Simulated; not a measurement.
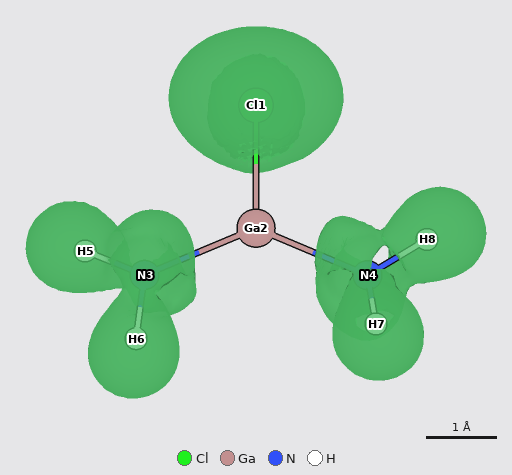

The picture shows: ClGaH₄N₂ (SMILES [NH2][Ga]([NH2])[Cl]). Isosurface of the electron localisation function at 0.8 (green), seen at a tilt. Only the valence region is drawn (cores and ρ < 0.01 e/Å³ removed).

Geometry: PBE0-D4/def2-SVP.

Method: isolated molecule in a Gaussian basis; Kohn-Sham density functional theory, functional PBE0.

The calculation's input:

```
crystal:
  periodic: [false, false, false]
  atoms:
    - {symbol: Cl, position_ang: [-1.503342, -1.338198, -1.671279]}
    - {symbol: Ga, position_ang: [-0.266069, -0.236875, -0.295878]}
    - {symbol: "N", position_ang: [-0.461317, 1.554589, -0.268825]}
    - {symbol: "N", position_ang: [0.873186, -1.187960, 0.726743]}
    - {symbol: H, position_ang: [-1.222037, 2.004221, -0.762015]}
    - {symbol: H, position_ang: [-0.077392, 2.146090, 0.456656]}
    - {symbol: H, position_ang: [1.623148, -0.770040, 1.261989]}
    - {symbol: H, position_ang: [1.033822, -2.171817, 0.552611]}
basis:
  gaussian:
    orbitals: def2-TZVPD
hamiltonian:
  xc: pbe0
output: {forces: true, orbitals: {seedname: orbitals}}
```

Command:

```sh
dft run input.yaml --threads 2 --pin off --max-ram 5220MiB --events-out events.jsonl --progress --plain --runs-dir runs
```

Question: Identify the bonds, lone pairs and shells in this picture.

Answer: The ELF exceeds this value in one region wrapped around Cl (its valence shell) and two joined regions spread over several atoms (H, N), in which their bonds and any lone pairs are merged.

Values along some short contacts:
Ga–N (1.80 Å): the ELF peaks at about 0.85 in the valence shell of N, 0.7 Å from its nucleus, and is about 0.35 at the midpoint. Ga–Cl (2.15 Å): the ELF peaks at about 0.85 in the valence shell of Cl, 0.8 Å from its nucleus, and is about 0.60 at the midpoint.

Time and hardware: the run behind this (8 atoms in its input) took 7.8 s of wall time on 2 threads of Arm Neoverse V2. The host was shared, so the time is rough. The program was a development build.
